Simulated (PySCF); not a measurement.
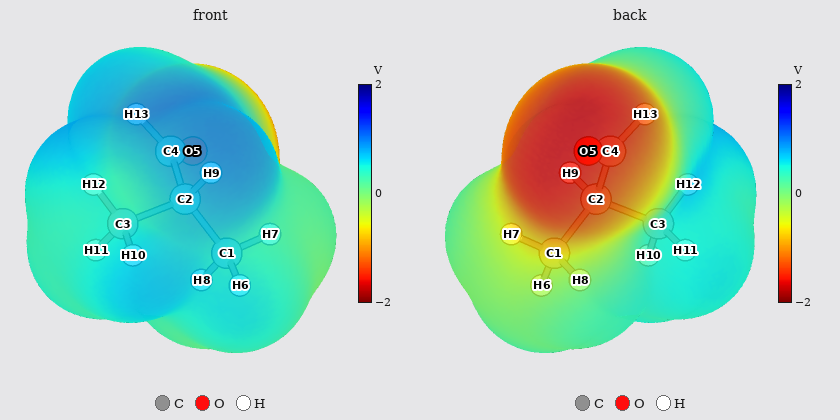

C$_{4}$H$_{8}$O. The electrostatic potential painted on the density surface at 0.001 e/bohr³, seen from the front and from behind; red is negative and blue positive.

Geometry: GFN2-xTB.

Method: KT3/pcSseg-1, SCF density, in a chloroform solvent model, non-relativistic in PySCF 2.14.0.

```csv
atom,x (Å),y (Å),z (Å)
C,1.4063,-0.1701,0.0317
C,-0.0533,0.0854,0.3903
C,-0.9829,-0.9746,-0.2041
C,-0.4966,1.4556,-0.0541
O,0.2053,2.3062,-0.5209
H,1.7343,-1.1297,0.4231
H,2.0363,0.6139,0.4438
H,1.5301,-0.1709,-1.0486
H,-0.1705,0.0732,1.4824
H,-0.7187,-1.9583,0.1757
H,-0.8920,-0.9891,-1.2878
H,-2.0199,-0.7718,0.0543
H,-1.5826,1.6306,0.0964
```

Q: Describe the electrostatic potential map.

A: The most negative region (about −1.6 V) lies over O5, the most positive (about +0.9 V) over the C and H atoms. O5 is a likely acceptor of a hydrogen bond.

The KT3/pcSseg-1 NMR shielding run behind this (13 atoms in its input) took 14 s of wall time on one thread of Arm Neoverse V1, with a peak memory of 0.57 GiB. The host was shared with other jobs.
